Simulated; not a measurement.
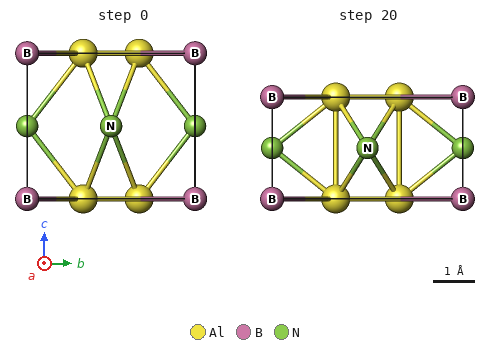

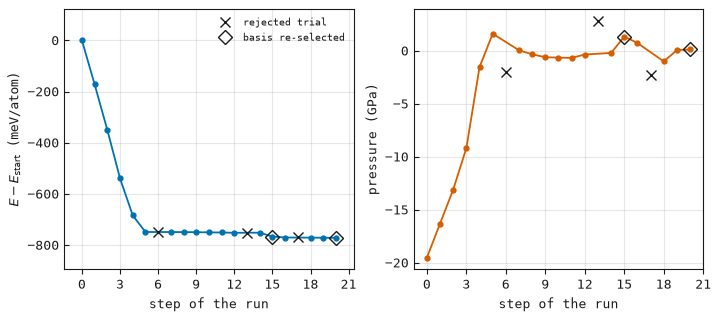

First and last geometry of a relaxation of a crystal of Al₂BN₃ (a generated structure, set up in P6/mmm) (coarse preliminary run), with the history of the run. The picture is a ball-and-stick view of the cell of the calculation, seen along the a axis.

Theory: DFT PBE, scalar-relativistic, plane waves, PAW. Set-up: plane-wave cutoff 420 eV; k-point mesh 6 × 6 × 6; occupations gaussian; smearing width 0.1 eV; no spin polarisation; cell and atoms relaxed; force threshold 0.04 eV/Å; at most 70 steps.

Question: Read the history and describe the run.

Answer: It converged. The atoms keep their places relative to the cell (all moves are under 0.005 Å). The volume changes by −9.8 %, with a = b 4.729 → 5.371 Å (+13.6 %), c 3.554 → 2.485 Å (−30.1 %). Some distances before and after: Al–Al 3.554 → 2.485 Å, Al–B 2.730 → 3.101 Å, Al–N 2.241 → 1.987 Å. Among the angles between lasting bonds that change: Al–N–Al 104.9° → 77.4°, Al–N–Al 75.1° → 102.6°, N–Al–N 104.9° → 77.4°. The space group stays P6/mmm (No. 191). Over 15 accepted moves (20 points after the start) the energy falls by 772 meV per atom. All forces vanish by symmetry, so only the cell relaxes. The pressure goes from −19.52 to 0.12 GPa. The line search rejected the trial steps at points 6, 13, 17 of the run, counted from 0. At 2 points the geometry stayed and the basis and grid were re-selected for the new cell (energy shift of 15.0 meV per atom at most each time). Cost: 48 s on 1 thread of Arm Neoverse V1, with other jobs on the host, peak memory 0.33 GiB.

```
step  E − E(0), meV/atom  pressure, GPa  volume, Å³/atom                      note
   0                0.00         -19.52           11.472                          
   1             -172.43         -16.31           10.921                          
   2             -350.28         -13.10           10.562                          
   3             -539.80          -9.18           10.356                          
   4             -684.11          -1.54            9.989                          
   5             -748.99           1.60           10.036                          
   6             -748.19          -1.98           10.254                  rejected
   7             -749.27           0.04           10.132                          
   8             -749.40          -0.34           10.163                          
   9             -749.89          -0.61           10.193                          
  10             -750.43          -0.65           10.206                          
  11             -751.00          -0.67           10.217                          
  12             -752.16          -0.36           10.253                          
  13             -751.84           2.84           10.065                  rejected
  14             -751.76          -0.21           10.246                          
  15             -766.81           1.34           10.246  same geometry, new basis
  16             -770.59           0.73           10.321                          
  17             -768.28          -2.31           10.483                  rejected
  18             -771.11          -1.01           10.412                          
  19             -771.52           0.06           10.348                          
  20             -772.01           0.12           10.348  same geometry, new basis
```
